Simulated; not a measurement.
# States layer by layer in Cl/Re(0001)

The density of states of Cl/Re(0001), projected onto the atoms of each layer (PBE, 6 × 6 k-points in the plane). Symbols along the top name the layers, the dashed line is the Fermi level. The brightest or darkest 1 % of values share one colour.

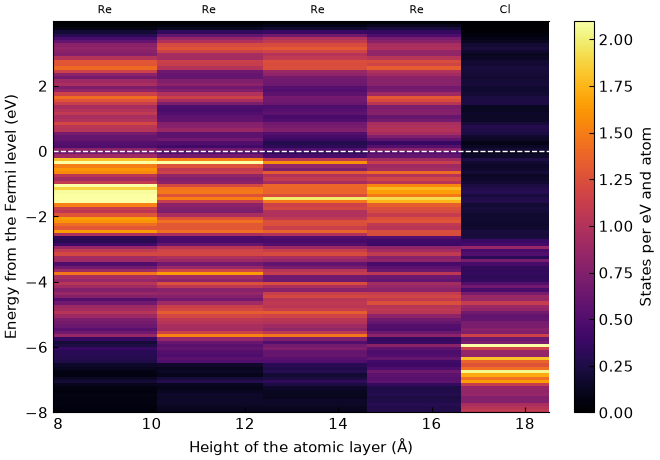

Within 1 eV of the Fermi level the Re layer at 9.0 Å has the most states, 1.06 per eV and atom, and the Cl layer at 17.6 Å the fewest, 0.18. There is one Cl atom to 13.2 Å² of surface. Cl sits on the upper face alone, in hcp hollows; whether it would rather sit elsewhere isn't told here. The lower face is bare. Spin–orbit coupling is left out.

Unless a measurement is named, the values are calculated.

Run time: 8.1 min on 4 threads of AMD EPYC 7R43 (Zen 3), shared host (relaxation of atoms and DOS, PBE, Re8Cl, 18 atoms, k-mesh 6×6×1, cutoff 420 eV).
